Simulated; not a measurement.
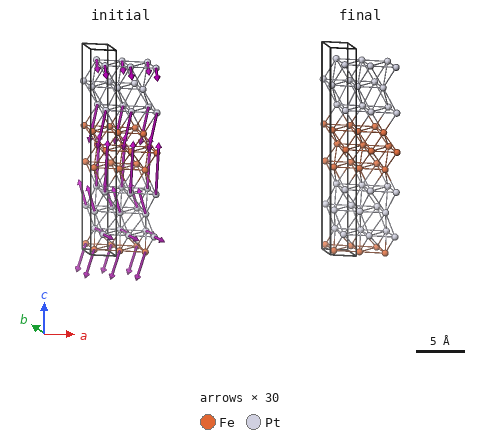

The structure of crystalline Fe$_{2}$Pt$_{3}$ (a generated structure, set up in P1) (coarse preliminary run) before (left) and after (right) a relaxation, at one scale. The purple arrows give the displacements (the part carried along by the change of the cell is left out), magnified 30 times.

Style: ball-and-stick. Shown: the cell of the calculation, reduced to other axes, repeated 3 × 2 × 1 with one cell outlined, slightly off an axis. Lengths and directions refer to the drawn axes.

All numbers below come from DFT PBE, scalar-relativistic, plane waves, PAW. Set-up: plane-wave cutoff 420 eV; k-point mesh 12 × 12 × 1; occupations gaussian; smearing width 0.2 eV; collinear spin; cell and atoms relaxed; force threshold 0.025 eV/Å; at most 60 steps.

### What changed between the two?

The run was cut off at its time limit before the relaxation converged, so the last structure is only a point on the way. The energy falls by 0.851 eV per cell of the calculation in 1 geometry step. Largest force component: 2.8 eV/Å at the start, 1 eV/Å at the end. Pressure: 5.44 GPa at the start and −0.44 GPa at the end. The largest move relative to the cell is that of a Pt atom, 0.19 Å along +c. Largest moves by element: Pt 0.19 Å, Fe 0.12 Å. The volume changes by +1.3 %, with a 2.728 → 2.742 Å (+0.5 %), b 2.732 → 2.744 Å (+0.4 %), c 22.271 → 22.437 Å (+0.7 %), α 90.2° → 89.9°, β 90.1° → 90.3°, γ 119.5° → 119.9°. Near-neighbour distances that change, for instance: Pt–Pt 2.650 → 2.838 Å, Fe–Pt 2.878 → 2.713 Å, Pt–Pt 2.593 → 2.746 Å, Pt–Pt 2.881 → 3.025 Å. The space group stays P1 (No. 1).

The PBE cell relaxation behind this (10 atoms in its input) was stopped at its time limit after 9.3 min of wall time on 4 threads of Intel Xeon at 2.5 GHz (Skylake/Cascade Lake), with a peak memory of 1.8 GiB. Launch command: `dft run input.yaml --threads 4 --pin off --max-ram 8192MiB --backend cpu --events-out ev --progress --plain --runs-dir out`. The host was shared, so the time is rough. The program was a development build.
